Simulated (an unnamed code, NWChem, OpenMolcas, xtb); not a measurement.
**Loss of H2: C3H8O → C3H6O + H2**

Gas-phase species: C3H8O (1-propanol) `CCCO`, singlet; C3H6O (propionaldehyde) `CCC=O`, singlet; H2 (hydrogen), singlet. This is a balance of energies; it says nothing on the path, which may need atoms to shift.

Shapes, held fixed at every level: PBE0-D4/def2-TZVP. Flexible molecules stand in one conformer, not always the lowest. Programs: unnamed code, NWChem 7.3.0, OpenMolcas 26.06, xtb 6.7.1. A level may come from different programs for different species; with the same settings they agree closely. The zero-point and thermal change to 298 K, harmonic and unscaled (PBE0-D4/def2-TZVP), is -30.0 kJ/mol.

```csv
level,kind,ΔH(298 K) (kJ/mol)
GFN2-xTB,semi-empirical,+117.4
HF/STO-3G,Hartree–Fock,+153.7
HF/3-21G,Hartree–Fock,+86.8
HF/def2-SVP,Hartree–Fock,+69.3
B3LYP/6-31G* (Cartesian functions),global hybrid,+46.9
PBE0/def2-SVP,global hybrid,+81.7
```

PBE0/def2-SVP gives ΔH(298 K) = +81.7 kJ/mol; the levels span +46.9 to +153.7. The median of the levels is +84.2. No measured value is set beside it here. PBE0/def2-SVP lies outside the range of the other correlated levels here, so it shouldn't be taken on trust. Rows in sets without polarisation functions are far from converged.

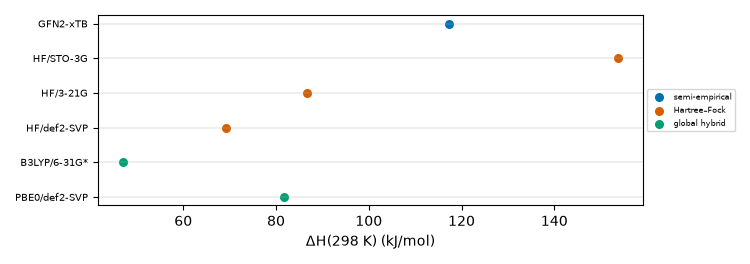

The values of the table, level by level.
